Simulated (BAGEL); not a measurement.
**BPH6 (SMILES [BH3-][PH3+]): HF/6-31G(d) (density fitting with qzvpp-jkfit, spherical functions)**

Aim: the electronic atomisation energy of BPH6 at HF/6-31G* (density fitting with qzvpp-jkfit, spherical functions), from 4 runs. 

The calculation is run with BAGEL 1.2.2.

12 further runs of the same task are left out: 12 set aside as unsound or not needed.

### Step 1. The molecule

BPH6: 8 atoms, total charge 0, spin state singlet. As SMILES, `[BH3-][PH3+]`. Geometry: relaxed at PBE0-D4/def2-TZVP.

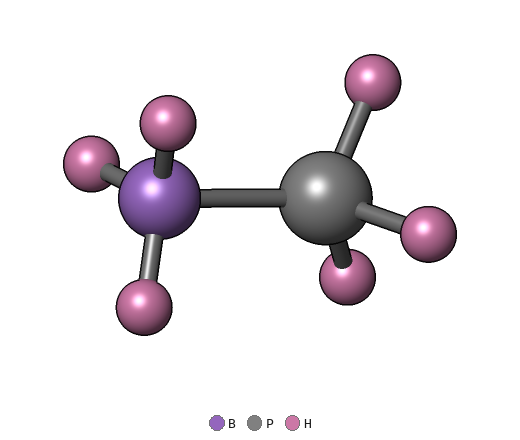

The structure, seen from a chosen angle (boron purple, phosphorus grey, hydrogen pink).

### Step 2. The energy at HF/6-31G(d) (density fitting with qzvpp-jkfit, spherical functions)

job.json reads:

```json
{ "bagel" : [

{
  "title" : "molecule",
  "basis" : "6-31gs.json",
  "df_basis" : "qzvpp-jkfit",
  "angstrom" : true,
  "geometry" : [
    { "atom" : "B", "xyz" : [      -0.556100,       0.227200,      -0.914000 ] },
    { "atom" : "P", "xyz" : [       0.433900,      -0.181600,       0.667700 ] },
    { "atom" : "H", "xyz" : [      -1.693400,       0.343100,      -0.520100 ] },
    { "atom" : "H", "xyz" : [      -0.367800,      -0.730200,      -1.628000 ] },
    { "atom" : "H", "xyz" : [      -0.055500,       1.254200,      -1.309900 ] },
    { "atom" : "H", "xyz" : [       0.418800,       0.755700,       1.718800 ] },
    { "atom" : "H", "xyz" : [       1.823100,      -0.380300,       0.547100 ] },
    { "atom" : "H", "xyz" : [       0.089200,      -1.345200,       1.382600 ] }
  ]
},

{
  "title" : "hf"
},

{
  "title" : "print",
  "file" : "orbitals.molden",
  "orbitals" : true
}

]}
```

The basis set 6-31G* is read from a file made from the Basis Set Exchange's data (not shown).

The run is started by

```sh
$ BAGEL_NUM_THREADS=1 BAGEL job.json > job.out
```

Log:

```text
* using 1 threads per process

  ===============================================================
  ===============================================================

  *** Geometry ***

  { "atom" : "B", "xyz" : [     -1.050877,      0.429346,     -1.727210 ] },
  { "atom" : "P", "xyz" : [      0.819952,     -0.343174,      1.261770 ] },
  { "atom" : "H", "xyz" : [     -3.200062,      0.648365,     -0.982847 ] },
[... 4 lines of this table left out ...]
  { "atom" : "H", "xyz" : [      0.168564,     -2.542060,      2.612735 ] },

  Number of auxiliary basis functions:      311

  Since a DF basis is specified, we compute 2- and 3-index integrals:
    o Being stored without compression. Storage requirement is 0.005 GB

  Number of basis functions:       44
  Number of electrons      :       26

    * METHOD: MOLECULE                             0.07

  *** RHF ***

  === Nuclear Repulsion ===
    59.5445171562

      * DIIS with orbital gradients will be used.

  === RHF iteration (6-31gs.json) ===
      0       -368.77815320          0.01807681           0.01
      1       -368.84220085          0.00512795           0.01
      2       -368.84823442          0.00157384           0.01
[... 7 lines of this table left out ...]
     10       -368.84891290          0.00000001           0.01
    * SCF iteration converged.

    * Permanent dipole moment:
           (   -0.914686,     0.377756,    -1.461291) a.u.

    * METHOD: HF                                   0.16

    * METHOD: PRINT                                0.01

  ===============================================================
```

It took 0.36 s on 1 thread of Arm Neoverse V1, shared host.

### Step 3. The B atom at the same level

hf.json reads:

```json
{ "bagel" : [

{
  "title" : "molecule",
  "basis" : "6-31gs.json",
  "df_basis" : "qzvpp-jkfit",
  "angstrom" : "true",
  "geometry" : [
    { "atom" : "B", "xyz" : [       0.000000,       0.000000,       0.000000 ] }
  ]
},

{ "title" : "uhf", "nopen" : 1 },

{ "title" : "print", "file" : "orbitals.molden", "orbitals" : "true" }

]}
```

The basis set 6-31G* is read from a file made from the Basis Set Exchange's data (not shown).

Run the same way, it converges to -24.52197 Eh (log not shown).

### Step 4. The H atom at the same level

job.json reads:

```json
{ "bagel" : [

{
  "title" : "molecule",
  "basis" : "6-31gs.json",
  "df_basis" : "qzvpp-jkfit",
  "angstrom" : true,
  "geometry" : [
    { "atom" : "H", "xyz" : [       0.000000,       0.000000,       0.000000 ] }
  ]
},

{ "title" : "uhf", "nopen" : 1 },

{ "title" : "print", "file" : "orbitals.molden", "orbitals" : true }

]}
```

The basis set 6-31G* is read from a file made from the Basis Set Exchange's data (not shown).

The run is started by

```sh
$ BAGEL_NUM_THREADS=1 BAGEL job.json > job.out
```

Log:

```text
* using 1 threads per process

  ===============================================================
  ===============================================================

  *** Geometry ***

  { "atom" : "H", "xyz" : [      0.000000,      0.000000,      0.000000 ] },

  Number of auxiliary basis functions:       18

  Since a DF basis is specified, we compute 2- and 3-index integrals:
    o Being stored without compression. Storage requirement is 0.000 GB

  Number of basis functions:        2
  Number of electrons      :        1

    * METHOD: MOLECULE                             0.01

  *** Open-shell HF ***

  === Nuclear Repulsion ===
     0.0000000000

      * DIIS with orbital gradients will be used.

  === UHF iteration (6-31gs.json) ===
      0         -0.49072816          0.08996690           0.00
      1         -0.49744587          0.02923745           0.00
      2         -0.49815036          0.00947238           0.00
      3         -0.49823291          0.00000000           0.00
    * SCF iteration converged.

    * S^2 (UHF) is 0.7500

    * Permanent dipole moment:
           (    0.000000,     0.000000,     0.000000) a.u.

    * METHOD: UHF                                  0.01

    * METHOD: PRINT                                0.00

  ===============================================================
```

It took 0.14 s on 1 thread of Arm Neoverse V1, shared host.

### Step 5. The P atom, same level

input.json reads:

```json
{ "bagel" : [

{
  "title" : "molecule",
  "basis" : "6-31gs.json",
  "df_basis" : "qzvpp-jkfit",
  "angstrom" : true,
  "geometry" : [
    { "atom" : "P", "xyz" : [    0.000000,    0.000000,    0.000000 ] }
  ]
},
{ "title" : "uhf", "nopen" : 3 },
{ "title" : "print", "file" : "orbitals.molden", "orbitals" : true }

]}
```

The basis set 6-31G* is read from a file made from the Basis Set Exchange's data (not shown).

Run the same way, it converges to -340.68904 Eh (log not shown).

### Step 6. What came out

Level: HF/6-31G* (density fitting with qzvpp-jkfit, spherical functions).

```
                     quantity          value
       molecule: total energy  -368.84891 Eh
      molecule: dipole moment         4.49 D
        molecule: HOMO energy      -11.80 eV
        molecule: LUMO energy        4.42 eV
      molecule: HOMO–LUMO gap       16.22 eV
         B atom: total energy   -24.52197 Eh
        B atom: dipole moment         0.00 D
                 B atom: ⟨S²⟩          0.754
         H atom: total energy    -0.49823 Eh
        H atom: dipole moment         0.00 D
                 H atom: ⟨S²⟩          0.750
         P atom: total energy  -340.68904 Eh
        P atom: dipole moment         0.00 D
                 P atom: ⟨S²⟩          3.750
electronic atomisation energy      17.647 eV
```

**Reading.** Taking the molecule apart into free atoms costs 17.65 eV (407 kcal/mol), before zero-point energy and without spin-orbit coupling. Hartree–Fock lacks the correlation of the bonding pairs, which as a rule makes this value much too low; in minimal bases other errors can mask that.
